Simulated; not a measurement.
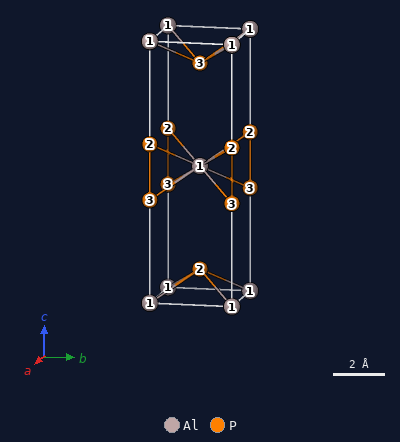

**Figure 1.** The structure (ball-and-stick view of the cell 2 times as large as that of the calculation, set on its symmetry axes, seen slightly off an axis; atoms are numbered from 1 in the order of the input).

# AlP$_{2}$: single-point calculation

The run: single-point calculation of AlP$_{2}$ (I4/mmm, 3 atoms in the cell). Method and program: DFT, PBE, plane waves, PAW, no spin polarisation.

The structure was built on a prototype by a generator; it need not be a known phase. Figures and captions count atoms from 1; the log counts them from 0 in places.

Log:
```
Warning: basis.ecutwfc = 250.34475346308957 eV is below the records' recommended 420 eV, and the density's cutoff is lower with it unless basis.ecutrho_ratio is high enough to keep the records' density cutoff: compare with a run at a higher cutoff
Warning: scf.convergence.dr2_threshold = 1e-6 eV is looser than this run's default, which is 1e-7 eV or tighter. The error in the forces grows as the threshold's square root, so leave the key out unless less accurate forces are enough
Warning: output.stress: scf.convergence.dr2_threshold = 1e-6 eV is looser than the 3e-10 eV advised for a printed stress (1e-10 eV for each atom of the cell: 3). What an SCF threshold leaves in a stress goes as its square root, and in the free energy as the threshold itself, and one threshold admits the most on a small cell: of the crystals measured, under no hybrid functional and no lock of the moments, on runs that ended without the residual-converged pass, on stresses that held no estimate of that error, the worst erred by over 100 MPa in a component at 1e-7 eV an atom and by under 5 at 1e-10. Set scf.convergence.dr2_threshold to 3e-10 eV or tighter. The threshold is an SCF's pass mark: one that does not reach it within its budget of iterations ends unconverged, or closes short of it on a stop that the run arms, and scf.convergence.dr2_threshold's page says what that costs each kind of run
basis.fft_grid_basis auto: the FFT boxes are laid along the combinations [[1, 0, 1], [0, 1, 1], [0, 0, 1]] of the cell's own vectors, 3.302, 3.302 and 5.735 Å long. The dense box has 30×30×54 points. Along the cell's own vectors, as sized, it would have 54×54×54, 3.24 times as many. Of the 16 symmetry operations that the crystal satisfies within crystal.symmetry.tolerance (time reversal apart; of a slab, those that keep its plane) the dense box along the cell's own vectors carries 16, and the one as laid loses 12 of those. basis.fft_grid_basis: typed keeps the cell's own vectors: state it where this run's energies or levels are differenced outside the engine with another run's, or held beside a run that keeps those vectors.
Engine: dft, x86_64-unknown-linux-gnu
Pseudopotentials: kind: paw
Pseudopotential: Al, paw, valence charge 3, recommended cutoff 420 eV (normal), Al.paw
Pseudopotential: P, paw, valence charge 5, recommended cutoff 420 eV (normal), P.paw
Functional definition: PBE
  parameter kappa = 0.804
  parameter beta = 0.06672455060314922
  exchange = pbe_x(kappa = kappa, mu = beta*pi^2/3)
  correlation = pbe_c(beta = beta)
Crystal: 3 atoms, lattice volume = 57.123 Å³
Basis set: ecut = 250.34475346308957 eV, 537 PW (Γ), FFT grids on a1+a3, a2+a3, a3, exchange–correlation on 60×60×108 points (8 copies of the dense FFT grid, shifted against one another)
Bands: 11, of which v1, the nominal top of the filled ones, is band 7 counted from 1 (6 counted from 0)
Symmetry: 16 space group operations
Space group: I4/mmm (ITA 139), of the structure as read, at distance tolerance 3.9e-5 Å
k-points: 641 of 8000
Non-local potential: Al, projectors of the file, l = 0: 2, l = 1: 2, l = 2: 1
Non-local potential: P, projectors of the file, l = 0: 2, l = 1: 2, l = 2: 2
PAW form: soft (Blöchl's): semilocal exchange-correlation on the pseudo side does not see the compensation charge
PAW one-centre angular grid: Al, 110 points (default); XC on 64 Gauss nodes
PAW one-centre angular grid: P, 110 points (default); XC on 64 Gauss nodes
Initial density: superposition of atomic densities (neutral atoms: chi_scale 0, normalization atom), corrected by the library's trained network
Initial wavefunctions: pseudopotential atomic-orbital guess
Functional: x = pbe(κ = 0.804, μ = 0.2195149727645171), c = pbe(β = 0.06672455060314922)
SCF iter   1: F=—  HF=-2048.218313 eV  |F-HF|=—  |Δ(HF+E_count)|=         —  Δρ=5.98e-3  dr2=2.60e-2  ethr=1.77e-3  ⟨swp⟩=6.3  Hψ=54518  notcnv=0
preconditioner: auto → Kerker (q_TF=auto, 2.132 Å⁻¹)  [metal: Δε(μ)=0.006 eV  Ē_g=9.099 eV  σ=0.100 eV  W_gap=0.03  n_scr=10 (ndim 8)  ℏωp=17.7 eV  f_vac=0.000  D(μ)=0.90/eV (n_scr^D=2)]
SCF iter   2: F=—  HF=-2048.217635 eV  |F-HF|=—  |Δ(HF+E_count)|=   6.78e-4  Δρ=3.33e-3  dr2=9.56e-3  ethr=2.00e-4  ⟨swp⟩=1.1  Hψ=12236  notcnv=0  defer=3
SCF iter   3: F=—  HF=-2048.216373 eV  |F-HF|=—  |Δ(HF+E_count)|=   1.26e-3  Δρ=5.51e-4  dr2=6.41e-4  ethr=7.36e-5  ⟨swp⟩=2.6  Hψ=9936  notcnv=0  defer=3
SCF iter   4: F=—  HF=-2048.216319 eV  |F-HF|=—  |Δ(HF+E_count)|=   5.37e-5  Δρ=2.24e-4  dr2=3.69e-5  ethr=4.93e-6  ⟨swp⟩=2.1  Hψ=9249  notcnv=0  defer=3
SCF iter   5: F=—  HF=-2048.216340 eV  |F-HF|=—  |Δ(HF+E_count)|=   2.16e-5  Δρ=5.49e-5  dr2=2.07e-6  ethr=2.84e-7  ⟨swp⟩=2.7  Hψ=11109  notcnv=0  defer=4
SCF iter   6: F=-2048.216343 eV  HF=-2048.216343 eV  |F-HF|=3.70e-8  |Δ(HF+E_count)|=   2.21e-6  Δρ=1.29e-5  dr2=1.10e-7  ethr=7.69e-9  ⟨swp⟩=8.8  Hψ=41749  notcnv=0
SCF 1 converged in 6 iterations: F = -2048.216343 eV  dr2 = 1.10e-7
  greatest PAW one-centre occupation: 0.843 electrons in one spin orbital (limit 2), on the P atom at site 2 (counted from 0), in its partial waves of l = 0
```

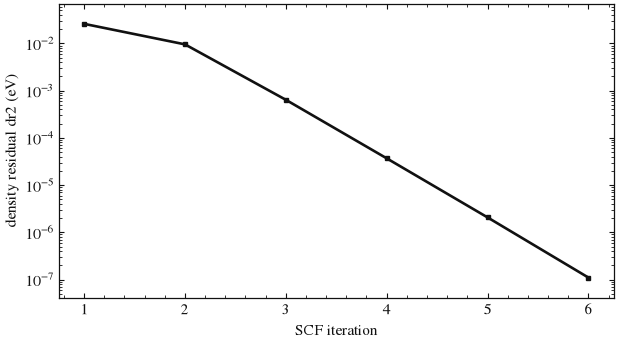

**Figure 2.** Convergence of the self-consistent field: density residual dr2 against the SCF iteration. The residual falls at every step.

```
SCF converged after 6 iterations
Free energy (F): -2048.216343 eV
Harris-Foulkes:  -2048.216343 eV  (|F-HF|=3.70e-8)
Internal energy: -2048.211841 eV  (E = F + TS)
E sigma→0 (E₀):  -2048.214092 eV
Entropy (-TS):   -0.004502 eV (-1.501 meV/atom)
Fermi energy:    6.877801 eV
--- Per-component energies (eV) ---
  E_band       = 13.967161
  E_kinetic    = 161.548425
  E_local      = -157.729303  (includes V_loc(G=0)·N_el)
  E_nonlocal   = 78.237981
  E_hartree    = 50.107136
  E_xc         = -161.950700
  E_vxc        = -149.554197  (∫ρ·V_xc dr)
  E_paw        = -1606.020503  (= ΣΔE_a)
  E_vpaw       = -18.751229  (= ΣTr[D̂ρ^β])
  E_aug_tail   = -0.000000  (compensation charges beyond the density's cutoff)
  E_ewald      = -412.404877
  E_smearing   = -0.004502  (= −TS)
  E_closure    = 0.000000  (closes the sum)
  Σ components = -2048.216343   (vs F -2048.216343, Δ=0.00e0)
--- Forces (eV/Å), atoms counted from 1 ---
  atom   1  Al     0.00000000     0.00000000     0.00000000
  atom   2  P      0.00000000     0.00000000    -0.00408895
  atom   3  P      0.00000000     0.00000000     0.00408895
  max |Σ_I F_I| component: 6.94e-18 eV/Å
--- Stress (GPa, compression-positive) ---
        0.381936      -0.000000       0.000000
       -0.000000       0.381936       0.000000
        0.000000      -0.000000       0.024669
  P = ⅓ Tr σ = 0.2628 GPa (2.628 kbar)
--- Band table (eV; the first three rows and the last of 641) ---
  k-point 0: bands = ["-7.6326", "-2.5228", "1.5206", "4.7832", "4.7832", "7.2547", "7.9867", "7.9867", "9.5092", "9.5854", "13.7074"]
  k-point 1: bands = ["-7.5769", "-2.4702", "1.5684", "4.3626", "4.5401", "7.6145", "7.7812", "7.7947", "9.8644", "9.9285", "14.0056"]
  k-point 2: bands = ["-7.4188", "-2.3334", "1.7055", "3.5720", "3.9708", "6.9327", "7.3156", "8.8669", "10.4987", "10.7710", "14.2808"]
  k-point 640: bands = ["-7.4554", "-3.4561", "3.9855", "4.6403", "4.6403", "7.0231", "7.5438", "8.5165", "8.5165", "9.3305", "12.6848"]
```

This output came from the following input.

Input file:
```yaml
crystal:
  lattice:
    - [-1.6512093195, 1.6512093195, 5.2377502158]
    - [1.6512093195, -1.6512093195, 5.2377502158]
    - [1.6512093195, 1.6512093195, -5.2377502158]
  atoms:
    - { symbol: Al, position: [0.0, 0.0, 0.0] }
    - { symbol: P, position: [0.6066766227, 0.6066766227, 0.0] }
    - { symbol: P, position: [0.3933233773, 0.3933233773, 0.0] }
basis:
  ecutwfc: "18.4 Ry"
  ecutrho_ratio: 12
kpoints:
  mp_grid: { grid: [20, 20, 20] }
hamiltonian:
  xc: pbe
scf:
  occupations: { method: gaussian, width: 0.1 }
  convergence: { dr2_threshold: 1.0e-06 }
output:
  forces: true
  eigenvalues: true
  stress: true
```

Launched with:
```bash
dft run input.yaml --threads 1 --pin off --max-ram 2560MiB --backend cpu --events-out ev --progress --plain --runs-dir out
```

Results in brief:

```json
{"quantity": "outcome", "value": "converged"}
{"quantity": "space group (tolerance 0.01 Å)", "value": "I4/mmm (139)"}
{"quantity": "electrons treated", "value": "13"}
{"quantity": "free energy", "value": "−2048.2163 eV"}
{"quantity": "Fermi energy", "value": "6.878 eV"}
{"quantity": "gap on the k-point mesh", "value": "none (metallic)"}
{"quantity": "pressure", "value": "0.26 GPa"}
{"quantity": "largest force (length of the vector)", "value": "0.004 eV/Å"}
{"quantity": "hardware", "value": "1 thread of Intel Xeon @ 2.50GHz (Skylake/Cascade Lake), 192 GiB of memory available, shared host"}
{"quantity": "wall time", "value": "19 s"}
{"quantity": "peak memory", "value": "0.53 GiB"}
```

Notes:

Settings chosen away from the usual ones: basis.ecutwfc set to 18.4 Ry (from 420); basis.ecutrho_ratio set to 12; scf.convergence.dr2_threshold set to 1e-06. These settings are looser than, or depart from, a standard set-up, so the numbers are not reference values for this system. Warnings of the run: the cutoff is below the recommended one; the SCF threshold is loose for the printed forces; the SCF threshold is looser than advised for the printed stress.
